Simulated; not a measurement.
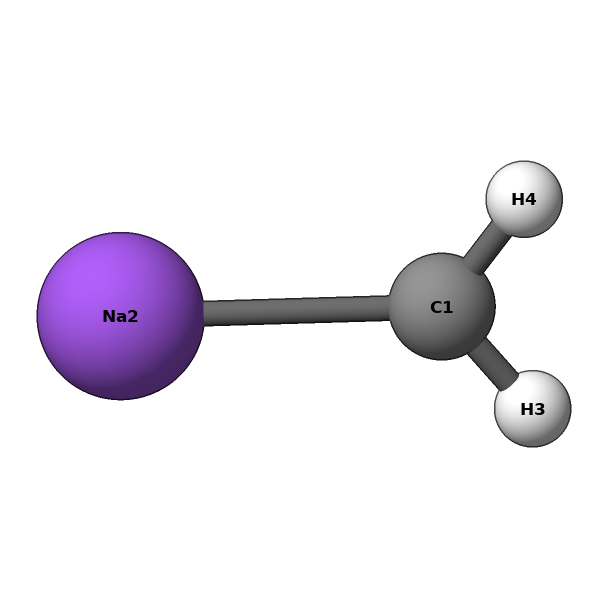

The questions are on Mulliken charges. State: charge +1, singlet. The computed structure is the end point of a PBE0-D4/def2-TZVP optimisation. No frequency run is at hand to confirm it as a minimum. Properties computed with RKS PBE0-D4/def2-TZVP.

Give the Mulliken charges atom by atom.

| atom | value (e) |
| --- | --- |
| C1 | −0.29 |
| Na2 | 0.87 |
| H3 | 0.21 |
| H4 | 0.21 |

Mulliken values depend strongly on the basis set and can even reverse the polarity of a bond.

Time and hardware: the PBE0-D4/def2-TZVP relaxation behind this (4 atoms in its input) needed 3.5 s (wall time) on 2 threads of Arm Neoverse V2. The host was shared, so the time is rough. The program was a development build.
